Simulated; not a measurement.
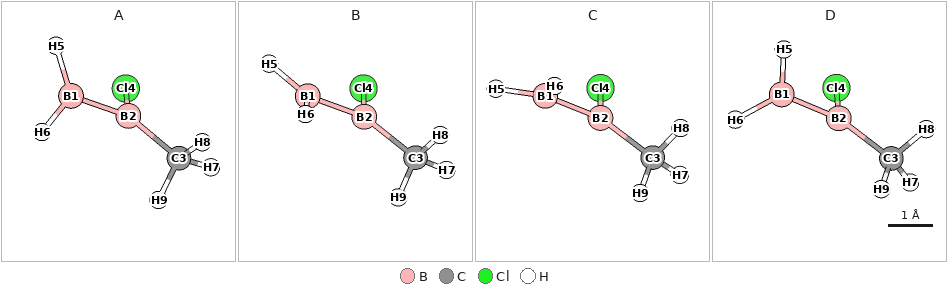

4 geometries from a converged minimum-energy path of CH$_{5}$B$_{2}$Cl, shuffled. Style: ball-and-stick. Shown from a free direction.

All numbers below come from RKS B3LYP-D4/def2-SVP. Settings: 9 movable images; climbing image; force threshold 0.05 eV/Å; iteration limit 44; starting path by image-dependent pair potential.

Question: Which frame is the transition state?

Answer: B. In order along the path, whose images run from 0 to 10: C (image 3, +0.22 eV), B (image 5, +0.34 eV), A (image 7, +0.14 eV), D (image 10, 0.00 eV). The motion is a rotation about the B1–B2 bond by about 180°. No bond forms or breaks between the ends. Among the angles between lasting bonds that change up to the highest image: B1–B2–Cl4 110.1° → 117.6°, B1–B2–C3 131.0° → 123.6°.

Wall times: B3LYP-D4/def2-SVP vibrational analysis, 95 s; B3LYP-D4/def2-SVP path search (9 atoms), 5.9 min. They ran on one thread of Arm Neoverse V2. Each time covers all that its run computed. The hosts were shared, and the program was a development build.
